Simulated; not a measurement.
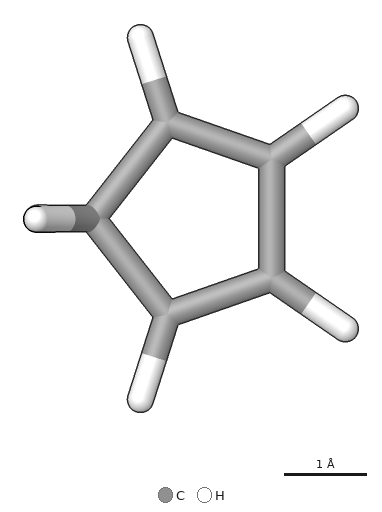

This is the input geometry for a relaxation of C$_{5}$H$_{6}$. The picture is a stick view, seen face on.

The start comes from PBE-D4/def2-SVP.

The calculation used an electronic-structure code, RKS PBE0-D4/def2-TZVP.

Input file:
```yaml
crystal:
  periodic: [false, false, false]
  atoms:
    - {symbol: C, position_ang: [-1.203130, 0.441176, -0.260509]}
    - {symbol: C, position_ang: [-0.734096, 0.014184, 0.945977]}
    - {symbol: C, position_ang: [0.699911, -0.407023, 0.786233]}
    - {symbol: C, position_ang: [0.987628, -0.164983, -0.669061]}
    - {symbol: C, position_ang: [-0.135418, 0.330036, -1.262072]}
    - {symbol: H, position_ang: [-2.217102, 0.812896, -0.467054]}
    - {symbol: H, position_ang: [-1.288244, -0.026316, 1.893326]}
    - {symbol: H, position_ang: [0.858362, -1.472847, 1.073526]}
    - {symbol: H, position_ang: [1.383194, 0.172553, 1.450211]}
    - {symbol: H, position_ang: [1.955170, -0.363791, -1.149213]}
    - {symbol: H, position_ang: [-0.240876, 0.607215, -2.320864]}
basis:
  gaussian: {orbitals: def2-TZVP}
hamiltonian: {xc: pbe0, dispersion: d4}
relax: {f_tol: 0.005, max_steps: 150}
```

Launched with:
```bash
dft run in.yaml --threads 2 --pin off --events-out ev --progress --plain --max-ram 32768MiB --backend cpu
```

> What does the optimiser find from here?

The largest moves after the best rigid fit, 0.032 Å, are those of H6 and H11. Largest moves by element: H 0.032 Å, C 0.015 Å. Among the contacts that change: C1–C2 1.363 → 1.342 Å, C3–H8 1.115 → 1.098 Å, C1–H6 1.100 → 1.082 Å, C2–C3 1.503 → 1.493 Å. The energy falls by 5.93 kJ/mol in 3 geometry steps. The largest force component goes from 0.6 to 0.0049 eV/Å.

The structure at the end:

```xyz
11

C    -1.1909    0.4356   -0.2532
C    -0.7280    0.0154    0.9344
C     0.6960   -0.4048    0.7818
C     0.9759   -0.1620   -0.6640
C    -0.1294    0.3254   -1.2488
H    -2.1895    0.8007   -0.4559
H    -1.2753   -0.0236    1.8661
H     0.8455   -1.4569    1.0580
H     1.3661    0.1731    1.4320
H     1.9276   -0.3572   -1.1386
H    -0.2326    0.5975   -2.2914
```

Cost: a run of the PBE0-D4/def2-TZVP relaxation behind this (11 atoms in its input) took 25 s of wall time on 2 threads (processor not recorded). The program was a development build.
